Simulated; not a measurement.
## Strength of the O–C bond: C5H10O → C3H7 + C2H3O

Species: C5H10O (vinyl isopropyl ether) `C=COC(C)C`, singlet; C3H7 `C[CH]C`, doublet; C2H3O (vinyloxy radical) `C=C[O]`, doublet. 

Shapes, held fixed at every level: PBE0-D4/def2-TZVP. Flexible molecules stand in one conformer, not always the lowest. Programs: an electronic-structure code. The zero-point and thermal change to 298 K, harmonic and unscaled (PBE0-D4/def2-TZVP), is -23.0 kJ/mol.

| level | kind | ΔH(298 K) (kJ/mol) |
| --- | --- | --- |
| HF/def2-SVP | Hartree–Fock | +128.6 |
| HF/def2-TZVPP | Hartree–Fock | +123.8 |
| SPW92/def2-TZVPP | LDA | +341.2 |
| PBE-D4/def2-TZVPP | GGA | +258.0 |
| r2SCAN-D4/def2-TZVPP | meta-GGA | +235.9 |
| B3LYP-D4/def2-TZVPP | global hybrid | +247.0 |
| PBE0-D4/def2-TZVPP | global hybrid | +256.7 |
| B2PLYP/def2-TZVPP | double hybrid | +253.6 |

B2PLYP/def2-TZVPP gives ΔH(298 K) = +253.6 kJ/mol; the levels span +123.8 to +341.2. The median of the levels is +250.3. Hartree–Fock misses the correlation of the pair that is broken and comes out low. No measured value is set beside it here. Spin contamination: C2H3O (⟨S²⟩ up to 0.92). Open shells run unrestricted unless RO is named.

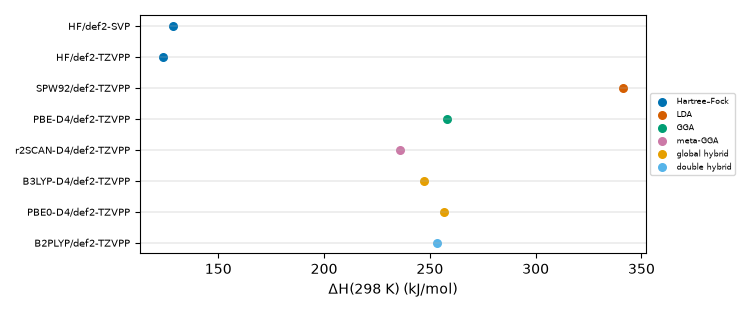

The values of the table, level by level.

Run times: 27 timed runs behind this (inputs of 6 to 16 atoms) took 1.4 s to 6.4 min of wall time each (median 3.4 s), on 2 threads of AMD EPYC 7R13 (where recorded), plus one NVIDIA H100 GPU for 9 of the runs. Some hosts and some GPUs were shared, and the program was a development build.
